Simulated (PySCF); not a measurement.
## Electronic structure of C4H7NS2Si in real space

Input

```
{"job": {"kind": "nmr", "xc": "PBE0", "basis": "pcSseg-1"}, "charge": 0, "multiplicity": 1}
N     -3.979080    -1.407336    -1.048283
C     -3.049960    -1.230370    -0.405233
C     -1.904083    -0.996725     0.402098
S     -2.165201    -0.038715     1.928419
C     -1.276289     0.356821     0.408362
C      0.214987     0.466424     0.485215
S      0.917101     0.129664    -1.181085
Si     2.994013     0.513811    -0.782513
H     -1.256333    -1.861168     0.516914
H     -1.753525     1.115352    -0.204706
H      0.512297     1.470822     0.786983
H      0.621932    -0.263522     1.185725
H      3.411562    -0.413579     0.263603
H      3.619817     0.275956    -2.066942
H      3.088348     1.890555    -0.310470
```

Command:

```sh
OMP_NUM_THREADS=1 python probes_run.py task.json out
```

Geometry: GFN2-xTB.

Theory: PBE0/pcSseg-1, SCF density, gas phase, non-relativistic in PySCF.

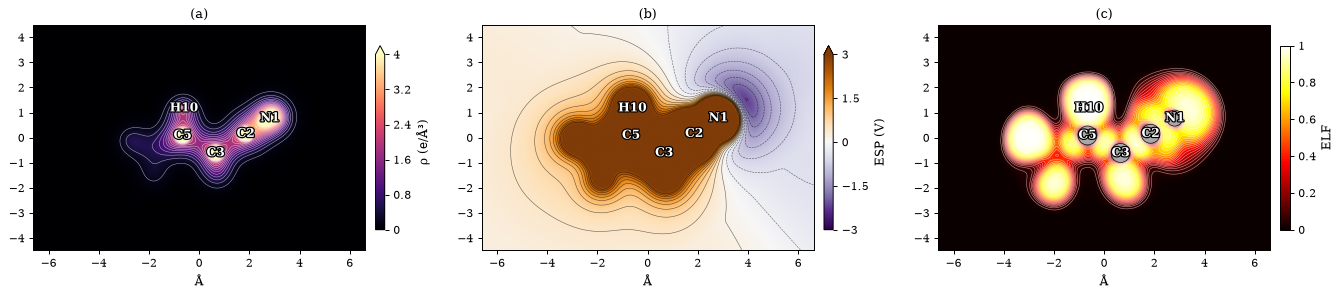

Figure 1. (a) total electron density; (b) molecular electrostatic potential; (c) ELF on the plane of atoms C3, C5 and H10. Grey discs cover the atomic cores in the ELF map.

Describe what can be read from this map.

Answer.
- The plane passes through N, C and H nuclei.
- C–N (1.14 Å): the density is about 3.6 e/Å³ at the midpoint; the ELF peaks at about 0.85 between the atoms: a multiple bond.
- C–C (1.42 Å): ρ at the midpoint is about 1.9 e/Å³; the ELF peaks at about 0.95 between the atoms (localised, covalent bonding).
- C–H (1.09 Å): ρ at the midpoint is about 2.1 e/Å³; the ELF climbs to about 1 towards the hydrogen, as it does in any bond to H (an ordinary covalent bond to hydrogen).
- C–C (1.49 Å): ρ is about 1.7 e/Å³ halfway; the ELF peaks at about 0.95 between the atoms, as expected for localised, covalent bonding.
- The ELF also peaks beside N1, away from the bonds: lone-pair regions.
- In this plane, outside the dense part of the molecule, the potential is most negative (−2.2 V) near N1.

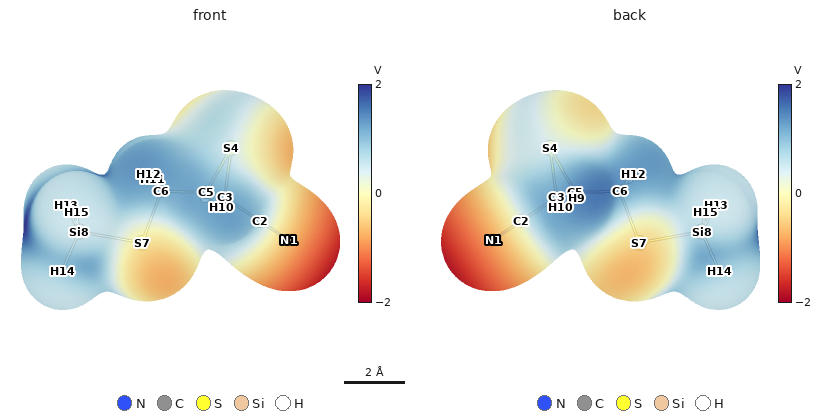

Figure 2. The electrostatic potential painted on the density surface at 0.002 e/bohr³, seen from the front and from behind; the colour scale runs from red (negative) to blue (positive).

Where is the surface potential most negative and most positive?

Answer. The most negative region (about −1.8 V, or −42 kcal/mol for a unit charge) lies over N1, the most positive (about +1.9 V, or +44 kcal/mol for a unit charge) over Si8. N1 is a likely acceptor of a hydrogen bond.

Time and hardware: the PBE0/pcSseg-1 NMR shielding run behind this (15 atoms in its input) took 2.2 min on one thread of Intel Xeon at 2.5 GHz, with a peak memory of 0.9 GiB. The host was shared with other jobs.
